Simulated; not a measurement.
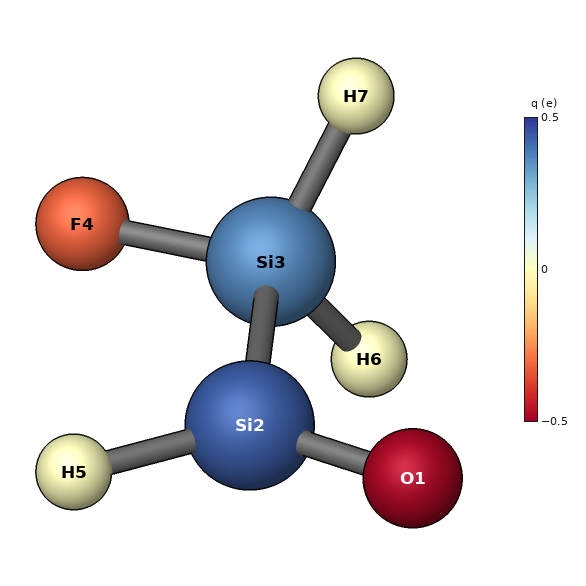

Atoms are coloured by their Mulliken charges. The computed structure is the end point of a PBE0-D4/def2-TZVP optimisation. No frequency run is at hand to confirm it as a minimum. Method: RKS PBE0-D4/def2-TZVP.

> Which atom carries the highest charge (most positive or least negative)?

Si2 (0.43 e).

> And the lowest?

O1 (−0.48 e).

List the Mulliken charges.

| atom | value (e) |
| --- | --- |
| O1 | −0.48 |
| Si2 | 0.43 |
| Si3 | 0.36 |
| F4 | −0.31 |
| H5 | 0.00 |
| H6 | 0.00 |
| H7 | 0.00 |

Mulliken values depend strongly on the basis set and can even reverse the polarity of a bond.

The PBE0-D4/def2-TZVP run behind this (7 atoms in its input) needed 20 s on 2 threads of Arm Neoverse V1. The host was shared, and the program was a development build.
